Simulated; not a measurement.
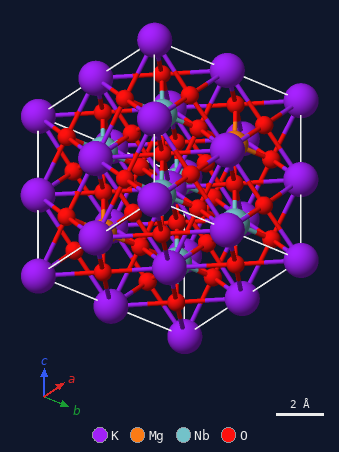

A defect cell of composition K8Mg2Nb6O24, before the relaxation. The picture is a ball-and-stick view of the cell of the calculation, seen from a free direction.

These are results of DFT, PBEsol, PAW, plane waves, not measurements.

Input file:
```yaml
crystal:
  lattice:
    - [7.972960, 0.000000, 0.000000]
    - [0.000000, 7.972960, 0.000000]
    - [0.000000, 0.000000, 7.972960]
  atoms:
    - { symbol: K, position: [0.999585, 0.003366, 0.998933] }
    - { symbol: K, position: [0.001682, 0.999892, 0.502760] }
    - { symbol: K, position: [0.997575, 0.500554, 0.999024] }
    - { symbol: K, position: [0.999344, 0.500212, 0.499764] }
    - { symbol: K, position: [0.497428, 0.000199, 0.998859] }
    - { symbol: K, position: [0.497171, 0.998912, 0.496493] }
    - { symbol: K, position: [0.499004, 0.502442, 0.002053] }
    - { symbol: K, position: [0.503017, 0.499144, 0.497346] }
    - { symbol: Mg, position: [0.246670, 0.251536, 0.247642], spin: 0.143 }
    - { symbol: Mg, position: [0.749691, 0.747479, 0.747860], spin: 0.143 }
    - { symbol: Nb, position: [0.248517, 0.246956, 0.753975] }
    - { symbol: Nb, position: [0.252854, 0.748215, 0.247581] }
    - { symbol: Nb, position: [0.250509, 0.750539, 0.748386] }
    - { symbol: Nb, position: [0.746221, 0.248956, 0.246565] }
    - { symbol: Nb, position: [0.749390, 0.254481, 0.750946] }
    - { symbol: Nb, position: [0.751172, 0.748260, 0.252092] }
    - { symbol: O, position: [0.245200, 0.248846, 0.999097], spin: 0.143 }
    - { symbol: O, position: [0.251758, 0.248159, 0.496943], spin: 0.143 }
    - { symbol: O, position: [0.247826, 0.748452, 0.998585] }
    - { symbol: O, position: [0.249770, 0.752259, 0.498857] }
    - { symbol: O, position: [0.745140, 0.253762, 0.001580] }
    - { symbol: O, position: [0.751514, 0.253812, 0.499655] }
    - { symbol: O, position: [0.752133, 0.752880, 0.997262], spin: 0.143 }
    - { symbol: O, position: [0.749335, 0.748241, 0.501778], spin: 0.143 }
    - { symbol: O, position: [0.000013, 0.249170, 0.251079], spin: 0.143 }
    - { symbol: O, position: [0.996125, 0.246099, 0.747816] }
    - { symbol: O, position: [0.997412, 0.751261, 0.248535] }
    - { symbol: O, position: [0.000886, 0.750247, 0.749750], spin: 0.143 }
    - { symbol: O, position: [0.501422, 0.250514, 0.249352], spin: 0.143 }
    - { symbol: O, position: [0.496364, 0.247043, 0.746344] }
    - { symbol: O, position: [0.501388, 0.756036, 0.250956] }
    - { symbol: O, position: [0.500310, 0.749137, 0.749573], spin: 0.143 }
    - { symbol: O, position: [0.248626, 0.997446, 0.249159], spin: 0.143 }
    - { symbol: O, position: [0.247709, 0.999656, 0.750044] }
    - { symbol: O, position: [0.248243, 0.501960, 0.253235], spin: 0.143 }
    - { symbol: O, position: [0.250679, 0.498661, 0.750318] }
    - { symbol: O, position: [0.750062, 0.998515, 0.248218] }
    - { symbol: O, position: [0.750059, 0.997691, 0.748424], spin: 0.143 }
    - { symbol: O, position: [0.749859, 0.497580, 0.251948] }
    - { symbol: O, position: [0.751860, 0.499835, 0.752212], spin: 0.143 }
  symmetry: { detect: false }
kpoints:
  mp_grid: { grid: [1, 1, 1], shift: [0.25, 0.25, 0.25] }
hamiltonian:
  xc: pbesol
magnetization:
  spin_polarized: true
scf:
  occupations: { method: fermi_dirac, width: 0.01 }
relax:
  f_tol: 0.03
  max_steps: 80
  escape_saddle: false
  adjacent_minimum: "off"
output:
  forces: true
  eigenvalues: true
  populations: true
```

Run as
```bash
dft run in.yaml --threads 7 --pin off --max-ram 13300MiB --runs-dir r --events-out ev --progress --plain
```

Where does the relaxation end?

Nb11 moves most: 0.12 Å roughly along −c. Largest moves by element: Nb 0.12 Å, O 0.10 Å, Mg 0.07 Å, K 0.03 Å. The cell stays as it was. Among the contacts that change: Nb11–O18 2.049 → 1.838 Å, Nb13–O32 1.992 → 1.839 Å, Nb12–O35 1.964 → 1.838 Å, Nb14–O29 1.952 → 1.838 Å. Among the angles between lasting bonds that change: O17–Nb11–O30 92.5° → 86.4°, O21–Nb15–O22 179.4° → 173.8°, O18–Nb11–O30 87.5° → 92.5°. Over 11 geometry steps the energy falls by 0.918 eV per cell of the calculation. The largest force component goes from 2.1 to 0.023 eV/Å. Cost: 100 s on 7 threads of Arm Neoverse-V2, peak memory 1.5 GiB.

The structure at the end:

```
CELL_PARAMETERS angstrom
7.97296 0.00000 0.00000
0.00000 7.97296 0.00000
0.00000 0.00000 7.97296
ATOMIC_POSITIONS crystal
K 0.99933 0.99998 0.99942
K 0.99936 0.00000 0.49949
K 0.99923 0.49993 0.99936
K 0.99931 0.49995 0.49936
K 0.49933 0.99988 0.99937
K 0.49929 0.99998 0.49939
K 0.49937 0.50003 0.99941
K 0.49942 0.50010 0.49920
Mg 0.25287 0.25354 0.25318
Mg 0.74574 0.74628 0.74603
Nb 0.24660 0.24725 0.73909
Nb 0.24631 0.73943 0.24607
Nb 0.25979 0.75292 0.75177
Nb 0.73887 0.24706 0.24607
Nb 0.75232 0.26047 0.75178
Nb 0.75205 0.75275 0.26020
O 0.24884 0.24944 0.99686
O 0.24894 0.24954 0.50856
O 0.24641 0.75272 0.99958
O 0.24616 0.75315 0.49959
O 0.75210 0.24701 0.99960
O 0.75260 0.24679 0.49961
O 0.74989 0.75050 0.00254
O 0.74967 0.75030 0.49073
O 0.99646 0.24971 0.24919
O 0.99927 0.24707 0.75237
O 0.99939 0.75279 0.24686
O 0.00222 0.75028 0.75014
O 0.50836 0.24985 0.24969
O 0.49935 0.24676 0.75267
O 0.49941 0.75314 0.24636
O 0.49038 0.75018 0.75013
O 0.24911 0.99706 0.24922
O 0.24645 0.99989 0.75236
O 0.24921 0.50895 0.24960
O 0.24615 0.49989 0.75263
O 0.75217 0.00004 0.24686
O 0.74966 0.00279 0.75011
O 0.75256 0.49996 0.24636
O 0.74955 0.49100 0.75017
```

After the run, drawn alike:

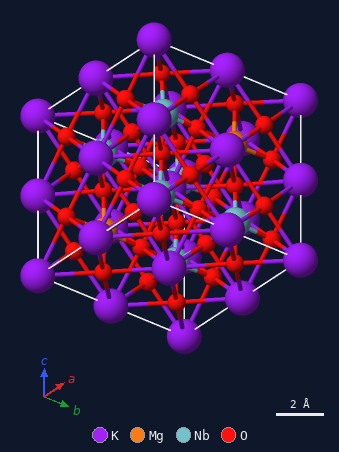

Limits of the set-up: the periodic images lie only 8.0 Å apart, so the values are limited by the cell's size.
